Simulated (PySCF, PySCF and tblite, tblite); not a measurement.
# C5H6F3O2+: a path driven as pyramidal inversion, and NMR exchange, part 2 of 2

PySCF and tblite. Atoms count from 0. The steps go on from the part before.

## (7) Shieldings, saddle of leg 1: PBE0/pcSseg-1

The job: settings as JSON, then the geometry in Å.

```
{"job": {"kind": "nmr", "xc": "PBE0", "basis": "pcSseg-1", "pop": false}, "charge": 1, "multiplicity": 1}
C     -1.322997     0.106571     1.542203
O     -0.562127    -0.565296     0.511440
C     -0.756250    -1.799188    -0.120538
F     -1.707801    -2.571843     0.269142
C      0.257781    -1.762497    -0.976472
C      0.704850    -0.406158    -0.486104
O      0.563006     0.617059    -1.317707
C      1.133260     1.836195    -0.953452
F      2.424567     1.673682    -0.677944
F      0.549771     2.266454     0.175085
H     -0.763493     0.993515     1.837415
H     -1.431534    -0.569294     2.392772
H     -2.298333     0.395654     1.145462
H      0.644143    -2.393891    -1.747754
H      1.579899    -0.378065     0.175681
H      0.985258     2.557103    -1.769230
```

What it wrote:

```text
coarse grid: 14584 points
cycle   1  E = -642.7133267860  dE =  2.292e+00  |g| = 1.033e+00  |ddm| = 3.508e+00
cycle   2  E = -642.5279848598  dE =  1.853e-01  |g| = 1.484e+00  |ddm| = 1.355e+00
cycle   3  E = -642.9045192349  dE = -3.765e-01  |g| = 1.399e-01  |ddm| = 8.349e-01
cycle   4  E = -642.9068769769  dE = -2.358e-03  |g| = 9.130e-02  |ddm| = 1.514e-01
cycle   5  E = -642.9084896760  dE = -1.613e-03  |g| = 1.582e-02  |ddm| = 6.322e-02
cycle   6  E = -642.9085298496  dE = -4.017e-05  |g| = 3.916e-03  |ddm| = 1.242e-02
cycle   7  E = -642.9085327610  dE = -2.911e-06  |g| = 1.234e-03  |ddm| = 3.322e-03
final grid: 145504 points
cycle   8  E = -643.0077358169  dE = -4.559e-05  |g| = 1.429e-02  |ddm| = 2.832e-02
cycle   9  E = -643.0076986329  dE =  3.718e-05  |g| = 2.072e-02  |ddm| = 1.716e-02
cycle  10  E = -643.0077705274  dE = -7.189e-05  |g| = 2.026e-03  |ddm| = 1.095e-02
cycle  11  E = -643.0077714243  dE = -8.969e-07  |g| = 5.040e-04  |ddm| = 1.743e-03
cycle  12  E = -643.0077714714  dE = -4.703e-08  |g| = 1.636e-04  |ddm| = 4.281e-04
cycle  13  E = -643.0077714764  dE = -5.061e-09  |g| = 5.515e-05  |ddm| = 1.259e-04
cycle  14  E = -643.0077714769  dE = -4.543e-10  |g| = 1.063e-05  |ddm| = 3.225e-05
converged SCF energy = -643.0077714769

GIAO shielding tensors (ppm)
atom      isotropic    diamagn.    paramagn.     s11        s22        s33       span
  0 C      118.902     246.426    -127.524     77.627     91.623    187.456    109.830
  1 O      177.530     409.819    -232.290    100.113    143.604    288.871    188.758
  2 C       24.041     252.468    -228.428    -70.491     54.394     88.220    158.711
  3 F      248.269     468.078    -219.808    170.964    274.260    299.585    128.621
  4 C       95.845     262.357    -166.512     40.113    115.348    132.072     91.959
  5 C       48.608     246.367    -197.759      7.482     24.663    113.678    106.196
  6 O      125.703     397.328    -271.625     53.395     91.703    232.012    178.618
  7 C       65.286     234.493    -169.208     53.048     67.890     74.919     21.870
  8 F      277.199     470.263    -193.064    177.984    303.141    350.472    172.488
  9 F      265.784     475.777    -209.993    179.573    278.192    339.588    160.016
 10 H       26.364      29.722      -3.358     22.260     26.122     30.709      8.449
 11 H       26.695      27.676      -0.981     22.995     24.135     32.956      9.961
 12 H       26.831      28.714      -1.883     23.541     23.915     33.036      9.495
 13 H       26.114      29.406      -3.292     23.197     24.360     30.785      7.589
 14 H       23.528      30.099      -6.571     19.935     24.643     26.005      6.070
 15 H       24.503      24.529      -0.026     21.506     22.049     29.955      8.449
```

It took 37 s on 1 thread of Arm Neoverse V2, shared host; peak memory 0.91 GiB.

In short: HOMO -12.80 eV, LUMO -5.59 eV.

The fields below are evaluated on a grid from the run's orbitals.

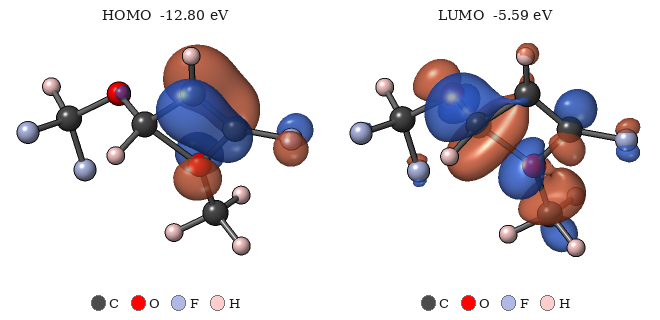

PBE0/pcSseg-1 orbitals near the gap, drawn at the value that encloses 70 % of each; the two colours are the two signs.

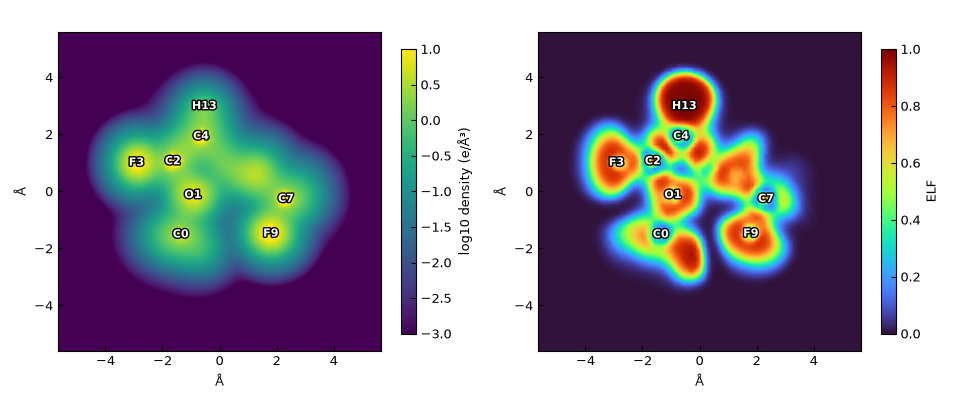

Density (left) and ELF (right) in a plane through or near 8 of the atoms.

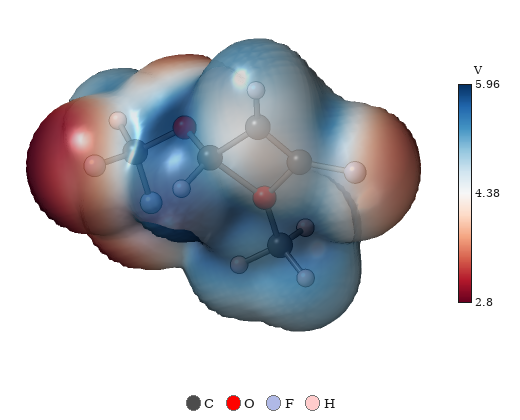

The potential that a unit positive charge feels on the 0.002 e/bohr³ surface, from 2.80 V near F8 to 5.96 V near H14.

## (8) Shieldings, end: PBE0/pcSseg-1

The job: settings as JSON, then the geometry in Å.

```
{"job": {"kind": "nmr", "xc": "PBE0", "basis": "pcSseg-1", "pop": false}, "charge": 1, "multiplicity": 1}
C     -1.330368     0.166598     1.086207
O     -0.336994    -0.795183     0.664983
C     -0.750367    -1.857676    -0.198331
F     -1.685559    -2.646093     0.199242
C      0.098340    -1.676701    -1.195584
C      0.676219    -0.454785    -0.521194
O      0.402703     0.731946    -1.086261
C      1.189964     1.819131    -0.712158
F      2.476597     1.532877    -0.884882
F      1.016048     2.061634     0.594709
H     -1.771329     0.687640     0.234274
H     -0.836754     0.869760     1.757558
H     -2.098202    -0.385207     1.631067
H      0.344288    -2.175352    -2.111055
H      1.683579    -0.554257    -0.095804
H      0.892262     2.690312    -1.312427
```

What it wrote:

```text
coarse grid: 14584 points
cycle   1  E = -642.7174118596  dE =  2.284e+00  |g| = 1.037e+00  |ddm| = 3.530e+00
cycle   2  E = -642.5300120004  dE =  1.874e-01  |g| = 1.492e+00  |ddm| = 1.377e+00
cycle   3  E = -642.9102912473  dE = -3.803e-01  |g| = 1.314e-01  |ddm| = 8.443e-01
cycle   4  E = -642.9121984147  dE = -1.907e-03  |g| = 9.019e-02  |ddm| = 1.431e-01
cycle   5  E = -642.9137762336  dE = -1.578e-03  |g| = 1.626e-02  |ddm| = 6.191e-02
cycle   6  E = -642.9138161089  dE = -3.988e-05  |g| = 4.444e-03  |ddm| = 1.189e-02
cycle   7  E = -642.9138195151  dE = -3.406e-06  |g| = 1.329e-03  |ddm| = 3.455e-03
final grid: 145504 points
cycle   8  E = -643.0142839897  dE = -4.635e-05  |g| = 1.487e-02  |ddm| = 2.796e-02
cycle   9  E = -643.0142408405  dE =  4.315e-05  |g| = 2.198e-02  |ddm| = 1.770e-02
cycle  10  E = -643.0143214684  dE = -8.063e-05  |g| = 2.043e-03  |ddm| = 1.115e-02
cycle  11  E = -643.0143223326  dE = -8.642e-07  |g| = 5.010e-04  |ddm| = 1.663e-03
cycle  12  E = -643.0143223764  dE = -4.375e-08  |g| = 1.682e-04  |ddm| = 4.065e-04
cycle  13  E = -643.0143223818  dE = -5.462e-09  |g| = 4.861e-05  |ddm| = 1.279e-04
cycle  14  E = -643.0143223822  dE = -3.638e-10  |g| = 1.170e-05  |ddm| = 3.173e-05
converged SCF energy = -643.0143223822

GIAO shielding tensors (ppm)
atom      isotropic    diamagn.    paramagn.     s11        s22        s33       span
  0 C      123.537     249.962    -126.425     85.603    101.271    183.737     98.134
  1 O      160.882     403.449    -242.568     84.212    152.055    246.379    162.167
  2 C       22.522     254.408    -231.886    -71.811     54.120     85.256    157.067
  3 F      241.107     467.885    -226.779    167.153    252.340    303.826    136.673
  4 C       87.907     259.066    -171.159     25.817    107.136    130.768    104.951
  5 C       61.540     247.586    -186.046     23.720     47.474    113.425     89.705
  6 O      149.440     399.030    -249.591     80.170    138.206    229.943    149.773
  7 C       65.209     235.178    -169.969     52.442     68.231     74.953     22.511
  8 F      273.199     469.728    -196.528    178.148    297.512    343.937    165.790
  9 F      266.594     475.298    -208.704    177.522    285.204    337.056    159.534
 10 H       27.332      30.915      -3.583     23.802     26.221     31.973      8.171
 11 H       27.020      29.758      -2.737     22.615     25.937     32.509      9.894
 12 H       26.671      28.216      -1.545     22.500     25.060     32.454      9.954
 13 H       25.895      29.035      -3.140     22.872     24.236     30.577      7.705
 14 H       23.702      29.608      -5.907     19.684     25.342     26.078      6.394
 15 H       24.504      25.004      -0.500     21.480     22.238     29.795      8.314
```

Run time: 28 s. Hardware: 1 thread of Arm Neoverse V2, shared host; peak memory 0.93 GiB.

Key values: HOMO -13.46 eV, LUMO -5.45 eV.

## (9) The path in numbers

The job: settings as JSON, then the geometry in Å.

```
{"job": {"smiles": "C[O+]1C(F)=CC1OC(F)F", "charge": 1, "mult": 1, "motion": "inversion", "what": "onium", "atoms": [1], "drives": [{"terms": [["t", [5, 0, 2, 1], 0.3333333333333333], ["t", [0, 2, 5, 1], 0.3333333333333333], ["t", [2, 5, 0, 1], 0.3333333333333333]], "neg": true, "n": 8}], "study": "path", "level": {"kind": "nmr", "xc": "PBE0", "basis": "pcSseg-1"}, "fields": [80, 100, 400], "first": 2, "seed": 854, "kind": "path"}, "charge": 1, "multiplicity": 1}
C     -1.186645    -0.000729     1.425830
O     -0.897432    -0.316260     0.043760
C     -0.940419    -1.666657    -0.400457
F     -1.980496    -2.375097    -0.132788
C      0.242165    -1.746389    -0.990784
C      0.592298    -0.348455    -0.549345
O      0.755242     0.569771    -1.505422
C      1.206360     1.823010    -1.107913
F      2.370560     1.707402    -0.467909
F      0.339698     2.338518    -0.222482
H     -1.014733     1.068377     1.554492
H     -0.572547    -0.581864     2.115476
H     -2.243451    -0.220871     1.589150
H      0.759300    -2.451512    -1.608911
H      1.264170    -0.259243     0.314062
H      1.298330     2.468944    -1.991155
```

What it wrote:

```text
stationary points (kcal/mol above the start)
  n  kind          group   xTB      DFT    lowest mode
  0  minimum      C1       0.00     0.00      45.5
  1  saddle       C1       6.94     4.75    -277.2
  2  minimum      C1       0.27     0.35      54.6

GFN2-xTB energies: T/K, barrier G, reaction G (kcal/mol), k forward, k back (1/s)
 150.00     5.83     0.44      1e+04   4.36e+04
 200.00     5.81     0.46   1.85e+06   5.92e+06
 250.00     5.82     0.49   4.28e+07   1.15e+08
 298.15     5.84     0.52   3.28e+08   7.84e+08
 350.00     5.87     0.55   1.57e+09   3.45e+09
 400.00     5.92     0.57   4.86e+09      1e+10
 500.00     6.06     0.63   2.35e+10   4.43e+10

PBE0/pcSseg-1 + D3(BJ) energies: T/K, barrier G, reaction G (kcal/mol), k forward, k back (1/s)
 150.00     3.63     0.52   1.59e+07   9.18e+07
 200.00     3.62     0.55   4.64e+08   1.84e+09
 250.00     3.62     0.57   3.56e+09   1.13e+10
 298.15     3.64     0.60   1.34e+10   3.68e+10
 350.00     3.68     0.63    3.7e+10   9.16e+10
 400.00     3.72     0.66   7.69e+10   1.76e+11
 500.00     3.86     0.72   2.14e+11    4.4e+11
```

Barriers by level (kcal/mol; entropies in cal/(mol K)). Zero-point and thermal terms come from xTB in every row. ΔG‡ leaves symmetry out; the rate counts one path; effective ΔG‡, where given, is the barrier that would give that rate by Eyring's equation alone:

```
                 level   ΔE‡  with zero-point   ΔH‡  ΔS‡  ΔG‡ (298 K)  ΔE of reaction  k at 298 K (1/s)  effective ΔG‡
              GFN2-xTB  6.94             5.95  5.90  0.2         5.84            0.27           3.3e+08           5.84
PBE0/pcSseg-1 + D3(BJ)  4.75             3.76  3.70  0.2         3.64            0.35           1.3e+10           3.64
```

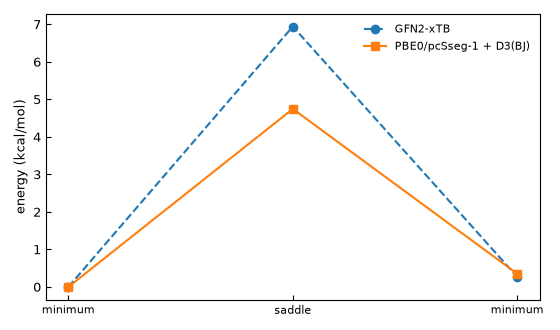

The xTB stationary points, at both levels.

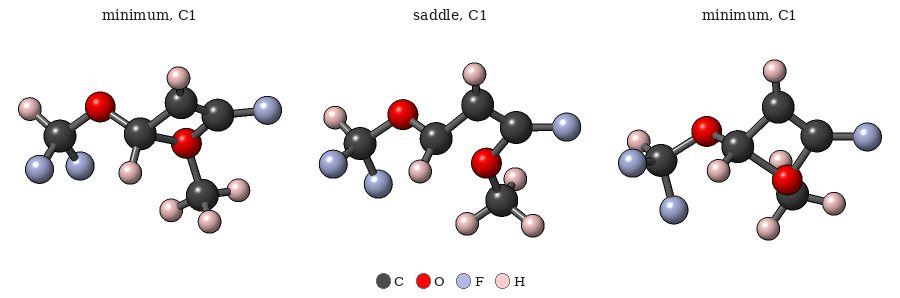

The stationary points in order.

Sites that the driver pairs across this motion, and where their lines would merge (no couplings; faster rotations or exchange between molecules can average them sooner):

```
nucleus        sites: shielding (ppm)  proton frequency (MHz)  spread (Hz)  coalescence (K)  lines at 298 K
    19F    F8: 277.9; F8 (end): 273.2                     400         1759        not given               –
    19F    F3: 245.4; F3 (end): 241.1                     400         1604        not given               –
    17O    O6: 132.6; O6 (end): 149.4                     400          914        not given               –
    19F    F9: 268.2; F9 (end): 266.6                     400          605        not given               –
    13C      C5: 57.6; C5 (end): 61.5                     400          393        not given               –
    13C    C0: 119.8; C0 (end): 123.5                     400          373        not given               –
     1H  H14: 24.33; H14 (end): 23.70                     400          251        not given               –
    13C      C4: 89.6; C4 (end): 87.9                     400          169        not given               –
```

A dash: the driver gave no coalescence for this row (it judged the minor form too scarce).

Rows that set an atom against itself at the end compare its shielding in the two forms.

Lines of quadrupolar nuclei are broad, so their coalescence could hardly be seen.

## (10) What came out

The summary covers parts 1 to 2.

| quantity | value |
| --- | --- |
| barrier (PBE0/pcSseg-1 + D3(BJ)) | ΔE‡ 4.8, ΔG‡(298 K) 3.6 kcal/mol |
| barrier (GFN2-xTB) | ΔE‡ 6.9 kcal/mol |
| rate at 298 K | 1.3e+10 s⁻¹ |
| end of the path | 0.3 kcal/mol from the start |

The barrier is 4.8 kcal/mol at the DFT level (xTB: 6.9); with thermal terms and the count of paths the DFT value gives a rate of 1.3e+10 s⁻¹ at 298 K. An error of 1.4 kcal/mol changes that rate tenfold.
